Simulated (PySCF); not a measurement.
## Run report: CH$_{7}$ClOSi$_{2}$, excited-state calculation

- system: CH$_{7}$ClOSi$_{2}$, SMILES [SiH3]O[SiH2]CCl
- method: TDDFT HSE06/def2-SVPD, vertical, gas phase, core orbitals frozen in the response (PySCF 2.14.0)

The geometry comes from this level: GFN2-xTB. It belongs to a series of runs on one base structure; here: HSE06/def2-SVPD; 25 states; grid level 4; aux def2-qzvpp-jkfit.

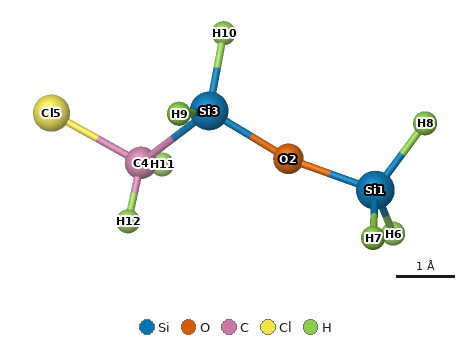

**Figure 1.** The structure as given in the input (ball-and-stick view, seen at a tilt; atoms are numbered from 1 in the order of the input). Bond lengths as drawn: C–Cl 1.78 Å, C–H 1.09 Å, C–Si 1.91 Å, H–Si 1.46 Å and O–Si 1.61 to 1.63 Å.

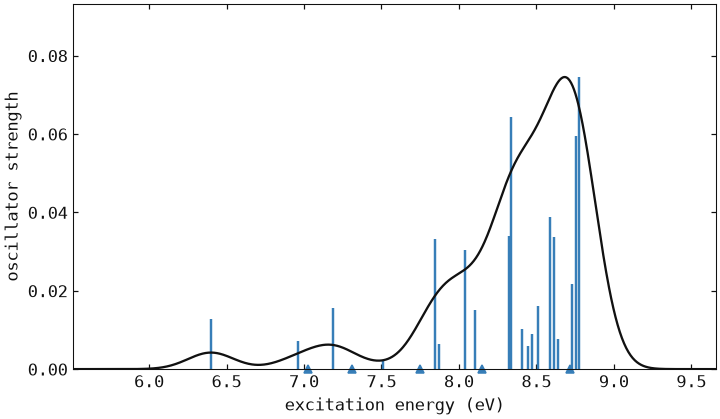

**Figure 2.** Computed excitations as sticks (degenerate states added up, dark ones marked on the axis), with a Gaussian envelope of 0.35 eV full width at half maximum, scaled to the tallest. Of the 25 states the lowest lies at 6.40 eV (f = 0.013); the strongest line is at 8.77 eV, or 141 nm (f = 0.075).

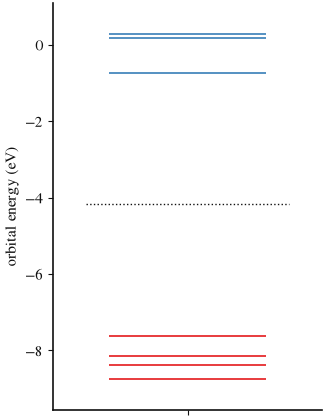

**Figure 3.** Orbital energies near the frontier; the dotted line parts filled from empty levels, and levels within 0.02 eV of each other stand side by side. Highest filled −7.63 eV, lowest empty −0.74 eV, 6.89 eV apart.

These pictures come from the run below.

### Input file
```
{"job": {"kind": "uv", "xc": "HSE06", "basis": "def2-SVPD", "nstates": 25, "ntriplets": 0, "tda": false, "grid": 4, "scf": {"aux": "def2-qzvpp-jkfit"}}, "charge": 0, "multiplicity": 1}
Si     2.356152     0.008758     0.391681
O      0.788183    -0.061608    -0.030145
Si    -0.605346    -0.270027    -0.816868
C     -1.968854     0.272924     0.403697
Cl    -3.564849     0.047799    -0.357564
H      2.348598    -0.059257     1.850486
H      2.867864     1.278461    -0.117475
H      3.028528    -1.135125    -0.219346
H     -0.614305     0.595809    -1.991927
H     -0.755794    -1.686738    -1.133190
H     -1.976496    -0.316199     1.318633
H     -1.902482     1.324516     0.675992
```

The first line tells a small driver script what to run in PySCF; the rest is the geometry in Å.

Launched with:
```bash
OMP_NUM_THREADS=1 python <driver script> task.json out
```

### The program's output
```
final grid: 253352 points
cycle   1  E = -1155.8224111536  dE =  3.124e-01  |g| = 7.267e-01  |ddm| = 4.316e+00
cycle   2  E = -1155.5707104999  dE =  2.517e-01  |g| = 1.329e+00  |ddm| = 2.076e+00
cycle   3  E = -1155.9196763596  dE = -3.490e-01  |g| = 8.947e-02  |ddm| = 1.399e+00
cycle   4  E = -1155.9215191491  dE = -1.843e-03  |g| = 3.407e-02  |ddm| = 2.439e-01
cycle   5  E = -1155.9218577464  dE = -3.386e-04  |g| = 4.672e-03  |ddm| = 6.698e-02
cycle   6  E = -1155.9218635852  dE = -5.839e-06  |g| = 8.341e-04  |ddm| = 1.172e-02
cycle   7  E = -1155.9218637493  dE = -1.641e-07  |g| = 9.752e-05  |ddm| = 1.621e-03
cycle   8  E = -1155.9218637522  dE = -2.913e-09  |g| = 2.401e-05  |ddm| = 2.683e-04
cycle   9  E = -1155.9218637524  dE = -1.410e-10  |g| = 1.140e-05  |ddm| = 5.687e-05
converged SCF energy = -1155.9218637524

Static polarisability (au): isotropic 81.248, principal 70.243 74.251 99.249

Singlet excitations
state   eV       nm        f      main configurations
  1   6.3993    193.7   0.01281   H->L 0.91
  2   6.9613    178.1   0.00728   H-1->L 0.70, H-2->L 0.20
  3   7.0278    176.4   0.00017   H-2->L 0.77, H-1->L 0.15
  4   7.1897    172.4   0.01571   H->L+2 0.35, H->L+1 0.35, H-3->L 0.22
  5   7.3126    169.5   0.00059   H->L+1 0.57, H->L+2 0.27, H-3->L 0.10
  6   7.5123    165.0   0.00214   H-3->L 0.64, H->L+2 0.26
  7   7.7454    160.1   0.00005   H-1->L+1 0.65, H-1->L+2 0.15
  8   7.8475    158.0   0.03332   H->L+3 0.82
  9   7.8708    157.5   0.00639   H-1->L+2 0.65, H-1->L+1 0.23
 10   8.0378    154.3   0.03031   H->L+4 0.81, H->L+3 0.09
 11   8.1012    153.0   0.01517   H-2->L+1 0.92
 12   8.1460    152.2   0.00012   H-2->L+2 0.41, H-4->L 0.31, H-2->L+3 0.19
 13   8.3250    148.9   0.03408   H->L+5 0.70, H-2->L+3 0.14
 14   8.3362    148.7   0.06446   H-2->L+3 0.39, H-2->L+2 0.23, H->L+5 0.22
 15   8.4069    147.5   0.01023   H->L+6 0.66, H->L+7 0.09, H-3->L+2 0.09
 16   8.4462    146.8   0.00579   H-1->L+3 0.56, H-4->L 0.18, H-2->L+2 0.12
 17   8.4745    146.3   0.00894   H-4->L 0.31, H-2->L+3 0.17, H-1->L+3 0.16
 18   8.5101    145.7   0.01599   H-3->L+2 0.36, H-5->L 0.15, H->L+6 0.09
 19   8.5869    144.4   0.03874   H-3->L+1 0.51, H->L+7 0.26, H->L+6 0.11
 20   8.6165    143.9   0.03372   H->L+7 0.40, H-3->L+1 0.13, H-3->L+2 0.11
 21   8.6397    143.5   0.00778   H-1->L+4 0.66
 22   8.7162    142.2   0.00059   H-2->L+5 0.29, H->L+8 0.20, H-2->L+4 0.13
 23   8.7279    142.1   0.02160   H->L+8 0.57, H-2->L+4 0.16, H-3->L+3 0.09
 24   8.7582    141.6   0.05941   H-3->L+3 0.50, H-2->L+4 0.36
 25   8.7718    141.3   0.07454   H-2->L+5 0.26, H-3->L+3 0.19, H-2->L+4 0.17
```

### Summary

- outcome: converged
- total energy: −1155.921864 hartree
- HOMO: −7.63 eV
- LUMO: −0.74 eV
- dipole moment: 2.14 D
- mean polarisability: 81.25 a.u.
- lowest excitation: 6.40 eV
- hardware: 1 CPU thread, shared host
- wall time: 2.1 min
- peak memory: 0.76 GiB

Settings noted for this run: HSE06/def2-SVPD; 25 states; grid level 4; aux def2-qzvpp-jkfit.
